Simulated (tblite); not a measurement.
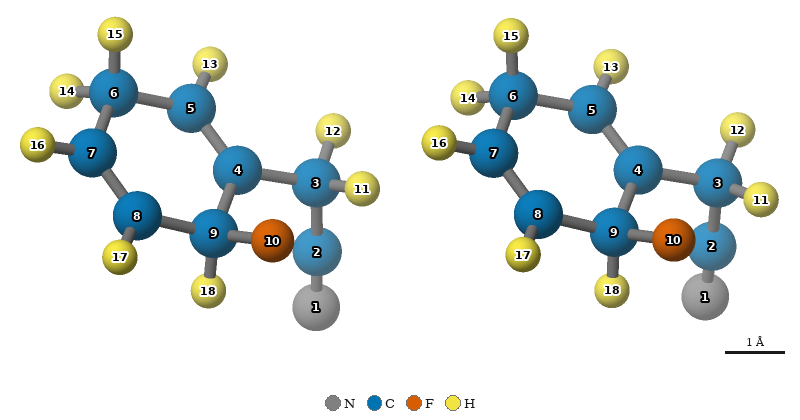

Two geometries of C$_{8}$H$_{8}$FN, drawn at one scale. One is the start of a relaxation, the other its converged end. Style: ball-and-stick. Shown at a tilt.

The calculation used tblite, GFN2-xTB geometry optimisation, gas phase. 

Q: Which geometry has the lower energy?

A: The right one is the relaxed one. The energy falls by 11.9 kJ/mol in 80 geometry steps. The atom that moves furthest after the best rigid fit is N1 (0.28 Å). Largest moves by element: N 0.28 Å, H 0.19 Å, C 0.13 Å, F 0.06 Å. Near-neighbour distances that change, for instance: C9–F10 1.363 → 1.400 Å, C4–C9 1.530 → 1.504 Å, N1–C2 1.166 → 1.143 Å, C2–C3 1.462 → 1.443 Å. Among the angles between lasting bonds that change: H11–C3–H12 105.3° → 109.2°, C2–C3–C4 112.6° → 109.3°, F10–C9–H18 106.7° → 104.2°.

Run time: the GFN2-xTB geometry optimisation behind this (18 atoms in its input) took 0.43 s on one thread of Arm Neoverse V2, with a peak memory of 0.18 GiB. The host was shared with other jobs, which can slow a run.
